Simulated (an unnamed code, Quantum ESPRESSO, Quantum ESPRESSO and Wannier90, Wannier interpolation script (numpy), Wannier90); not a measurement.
# 1T CrSeTe monolayer: anomalous Hall and Nernst conductivities from Wannier functions

How large a transverse current does the Berry curvature of 1T CrSeTe monolayer drive, and how does it follow the filling?

Calculated with Quantum ESPRESSO and Wannier90; PBE with U = 1.75 eV on Cr, plane waves, spinors with spin–orbit coupling; Wannier interpolation.

### 1. Set-up

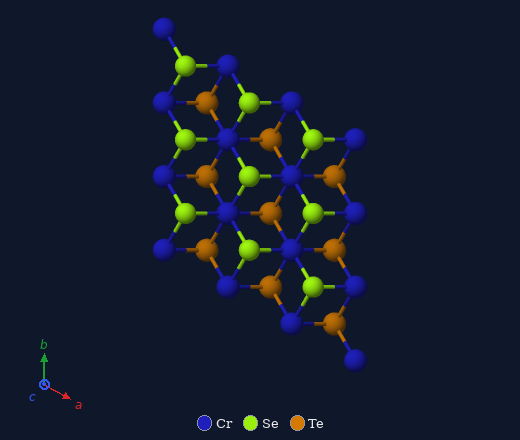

The starting structure, seen from above (chromium blue, selenium green, tellurium orange). 3×3×1 cells are drawn. Some periodic images of atoms are drawn too.

The cell holds 3 atoms: 1 Cr, 1 Se and 1 Te. Cell: a = 3.677 Å, b = 3.677 Å, c = 16.080 Å, α = 90.0°, β = 90.0°, γ = 120.0°. own sheet built from covalent radii, 13 A of vacuum; start for a relaxation. Vacuum lies along c.

 

### 2. Coarse relaxation

The built sheet is only a guess, so atoms and in-plane cell are relaxed first, cheaply: no spin–orbit coupling and a coarse mesh. The height of the cell is held.

Input file input.yaml:

```yaml
crystal:
  lattice:
    - [3.67696, 0.0, 0.0]
    - [-1.83848, 3.184341, 0.0]
    - [0.0, 0.0, 16.08]
  atoms:
    - { symbol: Cr, position: [0.0, 0.0, 0.50622993], spin: 3.0 }
    - { symbol: Se, position: [0.33333333, 0.66666667, 0.59275502] }
    - { symbol: Te, position: [0.66666667, 0.33333333, 0.40101504] }
magnetization:
  spin_polarized: true
kpoints:
  mp_grid: { grid: [5, 5, 1] }
scf:
  occupations: { method: fermi_dirac, width: 0.05 }
  max_iter: 100
hamiltonian:
  xc: pbe
  hubbard: { sites: [{ species: Cr, l: d, u_eff: 1.75 }] }
relax:
  adjacent_minimum: "off"
  f_tol: 0.05
  max_steps: 40
  cell: { fix: [c, alpha, beta] }
```

Started as:

```console
$ dft run input.yaml --threads 4 --pin off --max-ram 10240MiB --backend cpu --events-out ev --progress --plain --runs-dir out
```

Numbers of over 12 decimals in the logs are rounded to 6 here.

The program printed:

```text
Cr: projections on atomic orbitals take those of the free atom [Ne] 3s2 3p6 3d5 4s1, of charge +0.00 (hamiltonian.pseudopotentials.projection_atoms); the dataset's partial waves leave at most 7.0e-7 of an orbital's norm unspanned inside its sphere
[...]
F+E_penalty+E_count = -15826.57555431 eV   max|allowed force component| = 4.589e-3 eV/Å   (the final SCF, on the basis selected at the relaxed cell)
  cell:  # Å, volume = 181.8682 Å³
    - [3.613849, 0.0, 0]
    - [-1.806925, 3.129685, 0]
    - [0, 0, 16.08]
  atoms:
    - { symbol: Cr, position: [3.312324382763506e-18, 0, 0.510815] }
    - { symbol: Se, position: [0.333333, 0.666667, 0.594053] }
    - { symbol: Te, position: [0.666667, 0.333333, 0.395132] }
[key lines of the parts left out:]
SCF converged after 8 iterations
Magnetization: 2.6405 μB (24.3202 up, 21.6798 down)
Free energy (F): -15826.575554 eV
Fermi energy:    0.489808 eV
P = ⅓ Tr σ = -0.0162 GPa (-0.162 kbar)
```

It took 12 s on 4 threads of Arm Neoverse V1, shared host; peak memory 0.58 GiB; 40 s of CPU time.

Step by step:

```
step  energy less that of the first step (eV)  largest force component (eV/Å)  pressure (GPa)  volume (Å³)
   1                                   0.0000                          1.0114           -0.08       188.28
   2                                  -0.0621                          0.2685           -0.60       183.11
   3                                  -0.0716                          0.1649            0.16       181.46
   4                                  -0.0735                          0.0046           -0.02       181.87
  5*                                  -0.0731                          0.0046           -0.02       181.87
```

Relaxation steps marked * repeat the geometry before them on a plane-wave basis chosen anew for their cell, so energy and pressure can jump there.

The run keeps the 6 symmetry operations that it works with, so distortions that break them were not tested.

```
cell as run  before  after  change
      a (Å)   3.677  3.614  -1.7 %
      b (Å)   3.677  3.614  -1.7 %
```

The atoms that moved most (Å, along periodic axes as changes of fractional coordinates times the final cell, across vacuum about the mean position):

```
atom     dx     dy      dz  length
 Te3  0.000  0.000  -0.095   0.095
 Cr1  0.000  0.000   0.074   0.074
 Se2  0.000  0.000   0.021   0.021
```

The relaxed structure:

```cif
data_structure
_symmetry_space_group_name_H-M 'P 1'
_symmetry_Int_Tables_number 1
_cell_length_a 3.6138
_cell_length_b 3.6138
_cell_length_c 16.0800
_cell_angle_alpha 90.000
_cell_angle_beta 90.000
_cell_angle_gamma 120.000
_cell_volume 181.87
loop_
_atom_site_label
_atom_site_type_symbol
_atom_site_fract_x
_atom_site_fract_y
_atom_site_fract_z
_atom_site_occupancy
Cr1 Cr 0.00000 0.00000 0.51081 1
Se2 Se 0.33333 0.66667 0.59405 1
Te3 Te 0.66667 0.33333 0.39513 1
```

### 3. Relaxation

A finer mesh and a tighter force limit finish the relaxation; a new start also renews the basis for the changed cell.

input.yaml, the sections that differ from step 2:

```yaml
crystal:
  lattice:
    - [3.6138493811, 0.0, 0.0]
    - [-1.8069246906, 3.1296853695, 0.0]
    - [0.0, 0.0, 16.08]
  atoms:
    - { symbol: Cr, position: [0.0, 0.0, 0.5108146487], spin: 3.0 }
    - { symbol: Se, position: [0.3333333333, 0.6666666667, 0.5940530353] }
    - { symbol: Te, position: [0.6666666667, 0.3333333333, 0.395132306] }
kpoints:
  mp_grid: { grid: [8, 8, 1] }
relax:
  adjacent_minimum: "off"
  f_tol: 0.01
  max_steps: 60
  cell: { fix: [c, alpha, beta] }
# magnetization, scf, hamiltonian: as in step 2
```

The program printed:

```text
[...]
Crystal: 3 atoms, lattice volume = 181.868 Å³
Basis set: ecut = 420 eV, 3509 PW (Γ), exchange–correlation on 50×50×216 points (8 copies of the dense FFT grid, shifted against one another)
Bands: 30, of which v1, the nominal top of the filled ones, is band 23 counted from 1 (22 counted from 0)
Symmetry: 6 space group operations
[...]
Occupation matrices written to <dir>
--- Relaxed structure (4 steps of the walk, 4 accepted, 1 SCFs on fresh bases) ---
[...]
cell:  # Å, volume = 176.2442 Å³
    - [3.557534, 2.8417711531025688e-11, 0]
    - [-1.778767, 3.080915, 0]
    - [0, 0, 16.08]
  atoms:
    - { symbol: Cr, position: [0, 0, 0.511481] }
    - { symbol: Se, position: [0.333333, 0.666667, 0.597637] }
    - { symbol: Te, position: [0.666667, 0.333333, 0.390882] }
[key lines of the parts left out:]
SCF converged after 9 iterations
Magnetization: 2.7956 μB (24.3978 up, 21.6022 down)
Free energy (F): -15826.564917 eV
Fermi energy:    0.767968 eV
P = ⅓ Tr σ = -0.0001 GPa (-0.001 kbar)
```

Run time: 19 s. Hardware: 4 threads; peak memory 0.61 GiB.

Relaxation path:

```
step  energy less that of the first step (eV)  largest force component (eV/Å)  pressure (GPa)  volume (Å³)
   1                                   0.0000                          0.1583            0.02       181.87
   2                                  -0.0129                          0.0512           -0.14       177.95
   3                                  -0.0140                          0.0377           -0.02       176.11
   4                                  -0.0141                          0.0021            0.00       176.24
  5*                                  -0.0137                          0.0022            0.00       176.24
```

Relaxation steps marked * repeat the geometry before them on a plane-wave basis chosen anew for their cell, so energy and pressure can jump there.

The run keeps the 6 symmetry operations that it works with, so distortions that break them were not tested.

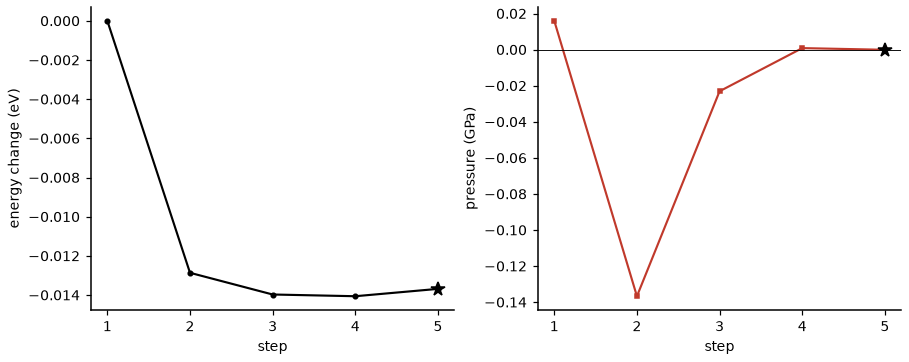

Energy and pressure along the relaxation. Stars mark steps on a basis chosen anew.

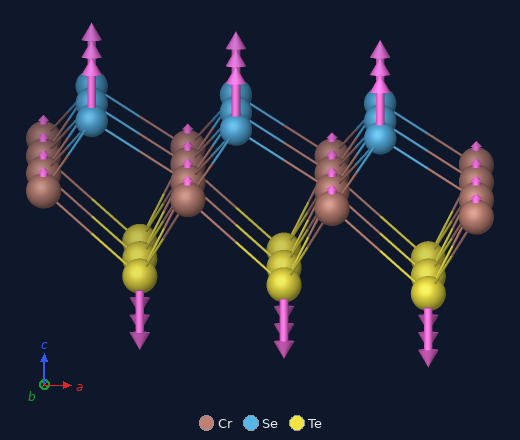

Displacements in the relaxation, exaggerated, measured against the changing cell; the longest in the cell stands for 0.07 Å. 3×3×1 cells are drawn. Some periodic images of atoms are drawn too.

```
cell as run  before  after  change
      a (Å)   3.614  3.558  -1.6 %
      b (Å)   3.614  3.558  -1.6 %
```

The atoms that moved most (Å, along periodic axes as changes of fractional coordinates times the final cell, across vacuum about the mean position):

```
atom     dx     dy      dz  length
 Te3  0.000  0.000  -0.068   0.068
 Se2  0.000  0.000   0.058   0.058
 Cr1  0.000  0.000   0.011   0.011
```

Final coordinates:

```cif
data_structure
_symmetry_space_group_name_H-M 'P 1'
_symmetry_Int_Tables_number 1
_cell_length_a 3.5575
_cell_length_b 3.5575
_cell_length_c 16.0800
_cell_angle_alpha 90.000
_cell_angle_beta 90.000
_cell_angle_gamma 120.000
_cell_volume 176.24
loop_
_atom_site_label
_atom_site_type_symbol
_atom_site_fract_x
_atom_site_fract_y
_atom_site_fract_z
_atom_site_occupancy
Cr1 Cr 0.00000 0.00000 0.51148 1
Se2 Se 0.33333 0.66667 0.59764 1
Te3 Te 0.66667 0.33333 0.39088 1
```

The net moment goes from 2.64 to 2.80 μB between the two meshes, so the state isn't converged in the mesh.

The relaxations use PAW potentials, the runs below norm-conserving ones.

### 4. The state with spin–orbit coupling

Without spin–orbit coupling the anomalous Hall conductivity of a collinear magnet vanishes, so the run uses two-component states. It also sets the energy scale for the windows of the Wannier step. With the coupling on, the direction of the moments lowers the symmetry and decides which components may be finite.

Starting order: parallel moments, majority spin along (0.00, 0.00, 1.00).

Input file scf.in:

```
&control
  calculation = 'scf', prefix = 'w', outdir = './tmp', pseudo_dir = './pseudo'
/
&system
  ibrav = 0, nat = 3, ntyp = 3
  ecutwfc = 80
  occupations = 'smearing', smearing = 'fd', degauss = 0.003675
  nbnd = 59
  noncolin = .true., lspinorb = .true.
  starting_magnetization(1) = 0.321, angle1(1) = 0.0000, angle2(1) = 0.0000
/
&electrons
  conv_thr = 1e-09, mixing_beta = 0.4, mixing_mode = 'plain', electron_maxstep = 100
/
CELL_PARAMETERS angstrom
 3.55753378 0.00000000 0.00000000
 -1.77876689 3.08091463 0.00000000
 0.00000000 0.00000000 16.08000000
ATOMIC_SPECIES
 Cr 1.0 Cr.upf
 Se 1.0 Se.upf
 Te 1.0 Te.upf
ATOMIC_POSITIONS crystal
 Cr -0.00000000 -0.00000000 0.51148056
 Se 0.33333333 0.66666667 0.59763709
 Te 0.66666667 0.33333333 0.39088234
K_POINTS automatic
 7 7 1 0 0 0
HUBBARD ortho-atomic
 U Cr-3d 1.75
```

Started as:

```console
$ OMP_NUM_THREADS=1 mpirun -n 4 pw.x -nk 4 -in scf.in > scf.out
```

The program printed:

```text
[excerpt: banner, timings and solver notes left out]
Program PWSCF v.7.5 starts
     bravais-lattice index     =            0
     lattice parameter (alat)  =       6.7228  a.u.
     unit-cell volume          =    1189.3546 (a.u.)^3
     number of atoms/cell      =            3
     number of atomic types    =            3
     number of electrons       =        46.00
     number of Kohn-Sham states=           59
     kinetic-energy cutoff     =      80.0000  Ry
     charge density cutoff     =     320.0000  Ry
     scf convergence threshold =      1.0E-09
     mixing beta               =       0.4000
     number of iterations used =            8  plain     mixing
     Exchange-correlation= PBE
                           (   1   4   3   4   0   0   0)
     Noncollinear calculation with spin-orbit
     Hubbard projectors: ortho-atomic
     Hubbard parameters of DFT+U (Dudarev formulation) in eV:
     U(Cr-3d) =  1.7500
     Internal variables: lda_plus_u =T, lda_plus_u_kind = 0
     Internal variables: orbital_resolved =F, hub_pot_fix =F, apply_U = F
     celldm(1)=   6.722765  celldm(2)=   0.000000  celldm(3)=   0.000000
     celldm(4)=   0.000000  celldm(5)=   0.000000  celldm(6)=   0.000000
     crystal axes: (cart. coord. in units of alat)
               a(1) = (   1.000000   0.000000   0.000000 )
               a(2) = (  -0.500000   0.866025   0.000000 )
               a(3) = (   0.000000   0.000000   4.519985 )
     reciprocal axes: (cart. coord. in units 2 pi/alat)
               b(1) = (  1.000000  0.577350 -0.000000 )
               b(2) = (  0.000000  1.154701  0.000000 )
               b(3) = (  0.000000 -0.000000  0.221240 )
     PseudoPot. # 1 for Cr read from file:
     ./pseudo/Cr.upf
     Pseudo is Norm-conserving + core correction, Zval = 14.0
     Generated using ONCVPSP code by D. R. Hamann
     PseudoPot. # 2 for Se read from file:
     ./pseudo/Se.upf
     Pseudo is Norm-conserving + core correction, Zval = 16.0
     Generated using ONCVPSP code by D. R. Hamann
     PseudoPot. # 3 for Te read from file:
     ./pseudo/Te.upf
     Pseudo is Norm-conserving + core correction, Zval = 16.0
     Generated using ONCVPSP code by D. R. Hamann
     atomic species   valence    mass     pseudopotential
     Cr               14.00     1.00000     Cr( 1.00)
     Se               16.00     1.00000     Se( 1.00)
[... cut ...]
   -35.0258 -35.0058 -34.9865 -34.9765 -11.1809 -10.9821  -9.2735  -9.1956
    -4.2192  -3.7617  -3.2334  -3.0676  -2.2722  -1.8512  -1.3535  -1.2015
    -0.9578  -0.8594  -0.7929  -0.5082  -0.3428  -0.2370   0.3220   2.2732
     2.7211   3.3277   4.1196   4.2748   4.5693   4.8949   5.5635   6.2291
     7.2196   7.4881   8.3052
          k =-0.2857 0.4949 0.0000 ( 14378 PWs)   bands (ev):
   -71.5946 -68.2572 -46.7272 -46.6785 -46.6654 -46.6510 -45.8549 -45.7997
   -45.7795 -45.7643 -45.7594 -45.7506 -43.4270 -43.0889 -42.6809 -39.8993
   -39.5907 -39.2945 -36.5306 -36.5150 -36.4573 -36.4518 -35.0839 -35.0576
   -35.0261 -35.0060 -34.9864 -34.9764 -11.1365 -10.9410  -9.1857  -9.1059
    -3.6159  -3.3068  -3.1695  -2.8037  -2.6876  -2.1283  -1.9646  -1.5987
    -1.4322  -1.2183  -0.9290  -0.5999  -0.4293  -0.1681   0.1537   1.8981
     2.7327   3.5143   3.9584   4.3866   4.5348   4.8709   5.8873   6.4428
     7.1772   7.6917   7.8771
     the Fermi energy is     0.7940 ev
!    total energy              =    -630.02854887 Ry
     estimated scf accuracy    <          8.1E-10 Ry
     smearing contrib. (-TS)   =      -0.00127250 Ry
     internal energy E=F+TS    =    -630.02727636 Ry
     The total energy is F=E-TS. E is the sum of the following terms:
     one-electron contribution =   -1907.42145241 Ry
     hartree contribution      =     952.73250863 Ry
     xc contribution           =    -124.12974030 Ry
     ewald contribution        =     448.71604884 Ry
     Hubbard energy            =       0.07535886 Ry
     total magnetization       =    -0.00     0.00     2.84 Bohr mag/cell
     absolute magnetization    =     3.91 Bohr mag/cell
     convergence has been achieved in  14 iterations
     XML data file, charge density, pseudopotentials, collected wavefunctions
     Called by init_run:
     Called by electrons:
     Called by c_bands:
     Called by *egterg:
     Called by h_psi:
     General routines
     Parallel routines
     Hubbard U routines
=------------------------------------------------------------------------------=
   JOB DONE.
=------------------------------------------------------------------------------=
Note: The following floating-point exceptions are signalling: IEEE_UNDERFLOW_FLAG
Note: The following floating-point exceptions are signalling: IEEE_UNDERFLOW_FLAG
Note: The following floating-point exceptions are signalling: IEEE_UNDERFLOW_FLAG
Note: The following floating-point exceptions are signalling: IEEE_UNDERFLOW_FLAG
Note: The following floating-point exceptions are signalling: IEEE_UNDERFLOW_FLAG
Note: The following floating-point exceptions are signalling: IEEE_UNDERFLOW_FLAG
Note: The following floating-point exceptions are signalling: IEEE_UNDERFLOW_FLAG
```

Read from the output:

```
Fermi energy           : 0.794 eV
magnetization          : 0, 0, 2.84 μB
absolute magnetization : 3.91 μB
```

Spin moment in the sphere by atom:

```
atom  x (μB)  y (μB)  z (μB)  size
 Cr1    0.00    0.00    2.99  2.99
 Se2    0.00    0.00   -0.23  0.23
 Te3    0.00    0.00   -0.13  0.13
```

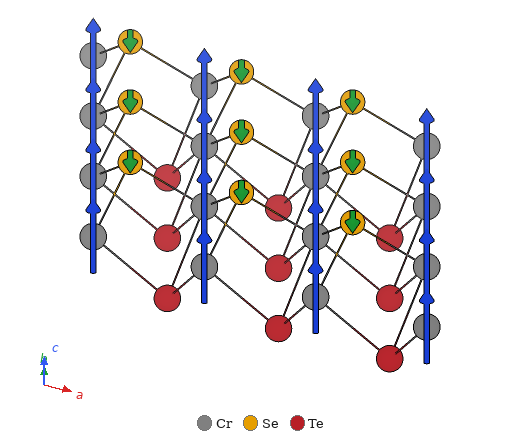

Spin moment in the sphere as arrows, the longest 2.99 μB. Each arrow also spans its atom, so small moments look longer than they are. The two directions have two colours. 3×3×1 cells are drawn. Some periodic images of atoms are drawn too.

The run ends ferromagnetic, in the typed pattern.

### 5. States along a path

A path that lies mostly off the mesh serves as the test of the interpolation.

Input file bands.in:

```
&control
  calculation = 'bands', prefix = 'w', outdir = './tmp', pseudo_dir = './pseudo', verbosity = 'low'
/
&system
  ibrav = 0, nat = 3, ntyp = 3
  ecutwfc = 80
  occupations = 'smearing', smearing = 'fd', degauss = 0.003675
  nbnd = 59
  noncolin = .true., lspinorb = .true.
  starting_magnetization(1) = 0.321, angle1(1) = 0.0000, angle2(1) = 0.0000
/
&electrons
  conv_thr = 1e-09, mixing_beta = 0.4, mixing_mode = 'plain', electron_maxstep = 100, diago_full_acc = .true.
/
CELL_PARAMETERS angstrom
 3.55753378 0.00000000 0.00000000
 -1.77876689 3.08091463 0.00000000
 0.00000000 0.00000000 16.08000000
ATOMIC_SPECIES
 Cr 1.0 Cr.upf
 Se 1.0 Se.upf
 Te 1.0 Te.upf
ATOMIC_POSITIONS crystal
 Cr -0.00000000 -0.00000000 0.51148056
 Se 0.33333333 0.66666667 0.59763709
 Te 0.66666667 0.33333333 0.39088234
K_POINTS crystal_b
4
 0.00000000 0.00000000 0.00000000 10
 0.50000000 0.00000000 0.00000000 10
 0.33333333 0.33333333 0.00000000 10
 0.00000000 0.00000000 0.00000000 10
HUBBARD ortho-atomic
 U Cr-3d 1.75
```

Started as:

```console
$ OMP_NUM_THREADS=1 mpirun -n 4 pw.x -nk 4 -in bands.in > bands.out
```

The program printed:

```text
[excerpt: banner, timings and solver notes left out]
[banner, memory and clock lines left out]
     bravais-lattice index     =            0
     lattice parameter (alat)  =       6.7228  a.u.
     unit-cell volume          =    1189.3546 (a.u.)^3
     number of atoms/cell      =            3
     number of atomic types    =            3
     number of electrons       =        46.00
     number of Kohn-Sham states=           59
     kinetic-energy cutoff     =      80.0000  Ry
     charge density cutoff     =     320.0000  Ry
     Exchange-correlation= PBE
[...]
-45.7812 -45.7643 -45.7593 -45.7511 -43.4104 -43.0928 -42.6665 -39.8839
   -39.5947 -39.2736 -36.5376 -36.5219 -36.4593 -36.4538 -35.0945 -35.0679
   -35.0250 -35.0044 -34.9918 -34.9819 -12.3149 -12.1599 -11.0100 -10.8936
    -3.8328  -3.2691  -1.8218  -1.8099  -1.3861  -0.8978  -0.8337  -0.7482
    -0.2787  -0.0595   0.3008   2.1586   2.1930   2.6829   2.7822   3.5768
     3.5789   3.6090   3.6857   4.1060   4.9621   5.1033   5.2036   5.2728
     6.1533   6.1536   6.5556
     XML data file, pseudopotentials, collected wavefunctions
     Hubbard U routines
     Hubbard U routines
```

### 6. Non-self-consistent run

This interface needs every point of a uniform mesh, without symmetry, and many empty states for the outer window.

Input file nscf.in:

```
&control
  calculation = 'nscf', prefix = 'w', outdir = './tmp', pseudo_dir = './pseudo', verbosity = 'low'
/
&system
  ibrav = 0, nat = 3, ntyp = 3
  ecutwfc = 80
  occupations = 'smearing', smearing = 'fd', degauss = 0.003675
  nbnd = 122
  noncolin = .true., lspinorb = .true.
  starting_magnetization(1) = 0.321, angle1(1) = 0.0000, angle2(1) = 0.0000
  nosym = .true., noinv = .true.
/
&electrons
  conv_thr = 1e-09, mixing_beta = 0.4, mixing_mode = 'plain', electron_maxstep = 100, diago_full_acc = .true.
/
CELL_PARAMETERS angstrom
 3.55753378 0.00000000 0.00000000
 -1.77876689 3.08091463 0.00000000
 0.00000000 0.00000000 16.08000000
ATOMIC_SPECIES
 Cr 1.0 Cr.upf
 Se 1.0 Se.upf
 Te 1.0 Te.upf
ATOMIC_POSITIONS crystal
 Cr -0.00000000 -0.00000000 0.51148056
 Se 0.33333333 0.66666667 0.59763709
 Te 0.66666667 0.33333333 0.39088234
K_POINTS crystal
25
 0.0000000000 0.0000000000 0.0000000000 0.04000000
 0.0000000000 0.2000000000 0.0000000000 0.04000000
 0.0000000000 0.4000000000 0.0000000000 0.04000000
 ... (the rest of the uniform mesh)
HUBBARD ortho-atomic
 U Cr-3d 1.75
```

Started as:

```console
$ OMP_NUM_THREADS=1 mpirun -n 4 pw.x -nk 4 -in nscf.in > nscf.out
```

The program printed:

```text
[excerpt: banner, timings and solver notes left out]
[banner, memory and clock lines left out]
     bravais-lattice index     =            0
     lattice parameter (alat)  =       6.7228  a.u.
     unit-cell volume          =    1189.3546 (a.u.)^3
     number of atoms/cell      =            3
     number of atomic types    =            3
     number of electrons       =        46.00
     number of Kohn-Sham states=          122
     kinetic-energy cutoff     =      80.0000  Ry
     charge density cutoff     =     320.0000  Ry
[...]
13.3427  13.4244  13.7506  13.8108  14.4757  14.5023  14.8523  14.9007
    15.0860  15.1306  15.3455  15.4328  16.1945  16.2663  16.4696  16.5405
    17.1261  17.1685  17.2633  17.4875  17.6143  17.7384  17.9658  18.0223
    18.3561  18.5213  18.6552  18.6688  18.7171  18.7889  19.0162  19.1033
    20.2641  20.3996  20.5620  20.7090  21.0236  21.1352  21.7866  21.8582
    22.0610  22.1300
     the Fermi energy is     0.8392 ev
     (compare with:     0.7940 eV, computed in scf)
     XML data file, pseudopotentials, collected wavefunctions
     Hubbard U routines
     Hubbard U routines
```

(Continued in part 2 of 4.)

[Logs and program files are shortened in this print: banners, set-up blocks, solver, clock and traceback lines can be left out without a mark of their own.]

[Logs are printed without paths, hosts, clocks, repeated set-up lines and the standing remarks that a program may print on its own settings, such as how far it seeks lower states.]

[Hosts, paths, dates, database ids (printed as entryN), source tags and the programs' standing remarks are cut or masked in the printed files.]

[Where a cell is said to come from a database of computed structures, the database is the Materials Project.]

[Lattice constants of own cells that a recipe calls measured were typed without a cited source.]
